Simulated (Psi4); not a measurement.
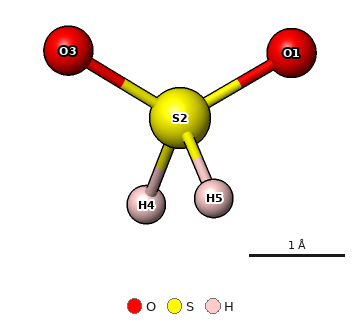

*The structure as given in the input (ball-and-stick view, seen at a tilt; atoms are numbered from 1 in the order of the input).*

Bond lengths as drawn: H–S 1.40 Å and O–S 1.43 Å.

## H2SO2: single-point calculation

H2SO2, SMILES O=[SH2]=O, set up with MP2/6-311++G(3df,3pd), RHF, C-PCM solvent water (Psi4 1.11).

The geometry comes from this level: GFN2-xTB.

### The input (job.py)
```python
import psi4

psi4.set_memory('1600 MB')
psi4.set_num_threads(1)
psi4.set_output_file('h2o2s.out', False)

geom = psi4.geometry("""
0 1
O     -1.86400695     0.52122426     1.97183472
S      0.02537902    -0.02672073     0.13282885
O      2.39887503    -1.08901137     0.83291569
H     -1.05563881    -1.59147065    -1.70326685
H      0.49539170     2.18597849    -1.23431241
units au
symmetry c1
no_reorient
no_com
""")

psi4.set_options({
    'basis': '6-311++G(3df,3pd)',
    'mp2_type': 'df',
    'qc_module': 'ccenergy',
    'r_convergence': 0.0001,
    'pcm': True,
})
psi4.pcm_helper("""
  Units = Angstrom
  Medium {
    SolverType = CPCM
    Solvent = Water
  }
  Cavity {
    Type = GePol
    RadiiSet = UFF
    Scaling = False
    Area = 0.3
    Mode = Implicit
  }
""")

E, wfn = psi4.energy('mp2', return_wfn=True)
print(f'mp2 energy: {E:.10f} Eh')
```

Launch command:
```bash
python job.py
```

### What the program printed
```
Psi4 1.11 release
```

### Standard output
```
Traceback (most recent call last):
psi4.driver.p4util.exceptions.ManagedMethodError: Method=mp2 is not available for target derivative level (dertype=0) under conditions MP2_TYPE=DF, REFERENCE=RHF, FREEZE_CORE=FALSE, QC_MODULE=CCENERGY. See

During handling of the above exception, another exception occurred:

Traceback (most recent call last):
psi4.driver.p4util.exceptions.ManagedMethodError: Method=mp2 is not available for target derivative level (dertype=0) under conditions MP2_TYPE=DF, REFERENCE=RHF, FREEZE_CORE=FALSE, QC_MODULE=CCENERGY. See

During handling of the above exception, another exception occurred:

Traceback (most recent call last):
  [frames left out]
psi4.driver.p4util.exceptions.MissingMethodError: Method=mp2 is not available for any derivative level under conditions MP2_TYPE=DF, REFERENCE=RHF, FREEZE_CORE=FALSE, QC_MODULE=CCENERGY. See Or did you mean? ep2 omp2 mp2.5 mp3 omp3 remp2 cc2 mp4 ci2 mp5 mp6 mp7 mp8 mp9 mp10 mp11 mp12 mp13 mp14 mp15 mp16 mp17 mp18 mp19 mp20 mp21 mp22 mp23 mp24 mp25 mp26 mp27 mp28 mp29 mp30 mp31 mp32 mp33 mp34 mp35 mp36 mp37 mp38 mp39 mp40 mp41 mp42 mp43 mp44 mp45 mp46 mp47 mp48 mp49 mp50 mp51 mp52 mp53 mp54 mp55 mp56 mp57 mp58 mp59 mp60 mp61 mp62 mp63 mp64 mp65 mp66 mp67 mp68 mp69 mp70 mp71 mp72 mp73 mp74 mp75 mp76 mp77 mp78 mp79 mp80 mp81 mp82 mp83 mp84 mp85 mp86 mp87 mp88 mp89 mp90 mp91 mp92 mp93 mp94 mp95 mp96 mp97 mp98 kt2 th2 n12 ms0 ms1 ms2 mvs ms2h m05 m06 m11 mp2-d mp2d g2
```

### Outcome

| quantity | value |
| --- | --- |
| outcome | refused by the program |
| hardware | 1 thread of Intel Xeon (Granite Rapids), 64 GiB of memory available, shared host |

### What went wrong

Settings chosen away from the usual ones: qc_module set to ccenergy; r_convergence set to 0.0001. The program refused the input: “psi4.driver.p4util.exceptions.MissingMethodError: Method=mp2 is not available for any derivative level under conditions MP2_TYPE=DF, REFERENCE=RHF, FREEZE_CORE=FALSE, QC_MODULE=CCENERGY. See Or did you mean? ep2 omp2 mp2.5 mp3 omp3 remp2 cc2 mp4 ci2 mp5 mp6 mp7 mp8 mp9 mp10 mp11 mp12 mp13 mp14 mp15”

Timing: the Psi4 run behind this (5 atoms in its input) lasted 0.81 s of wall time on one thread of Intel Xeon 6975P-C (Granite Rapids). The machine was shared with other jobs, which can slow a run.
